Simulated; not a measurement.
## Correcting a cheap level on molecular compounds of Al

The atomisation energy (no zero-point term) in kJ/mol of 7 molecular compounds of Al: x at B2PLYP/def2-TZVPP, y at CCSD(T)/CBS estimate. Shapes, held fixed at every level: PBE0-D4/def2-TZVP. Flexible molecules stand in one conformer, not always the lowest. Programs: an electronic-structure code.

| molecule | x (kJ/mol) | y (kJ/mol) |
| --- | --- | --- |
| CH3AlF2S (SMILES C[S][Al]([F])[F]) | 3067 | 3121 |
| CH5AlClNO (SMILES C[O][Al]([NH2])[Cl]) | 3664 | 3713 |
| C2H7AlO (SMILES CC[O][AlH2]) | 3912 | 3955 |
| C2H7AlOS (SMILES C[CH2][Al]([OH])[SH]) | 4379 | 4443 |
| C2H7AlFN (SMILES C[NH][Al]([CH3])[F]) | 4494 | ? |
| C2H8AlNO2 (SMILES C[N](C)[Al]([OH])[OH]) | 5356 | 5424 |
| C9H21Al (SMILES CC(C)[CH2][Al]([CH3])[CH2]C(C)C) | 11972 | 12098 |

Task: Fit y = c + s·x to the known rows and predict y for C2H7AlFN.

Result: 
1. Means of the 6 rows: x = 5391.67, y = 5459.0.
2. Σ(Δx)² = 54905873, Σ(Δx·Δy) = 55393946, so the slope is 55393946/54905873 = 1.0089.
3. Intercept: 5459.0 − (1.0089) × 5391.67 = 19.3. The largest residual of the fit is 11.
4. C2H7AlFN: 19.3 + 1.0089 × 4494 = 4553 kJ/mol.

CCSD(T)/CBS estimate gives 4540 kJ/mol, so the prediction is off by +13 kJ/mol, about the largest residual. Uncorrected, B2PLYP/def2-TZVPP misses C2H7AlFN by -46 kJ/mol, and the other rows by 67 on average. The line overshoots: the miss goes from -46 to +13. C9H21Al lies far out in x and weighs most in the slope. Left out in turn, the other rows are missed by 7 kJ/mol on average, so much of the error is systematic among these molecules. The CBS estimate extrapolates MP2 from def2-TZVPP and def2-QZVPP and adds CCSD(T) − MP2 in the triple-zeta set, cores frozen.

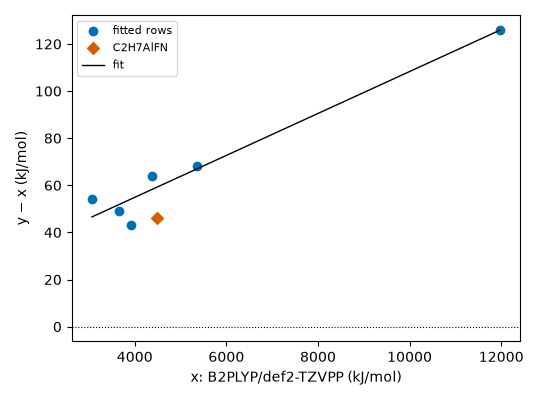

The correction y − x against x, with the fitted line and the withheld molecule.

Time and hardware: 21 timed runs behind this (inputs of 8 to 31 atoms) took 1.8 s to 14 min of wall time each (median 21 s), on 2 to 4 threads of various AMD EPYC, Arm Neoverse and Intel Xeon processors (where recorded), plus one NVIDIA H100 GPU for 6 of the runs. Some hosts and some GPUs were shared, and the program was a development build.
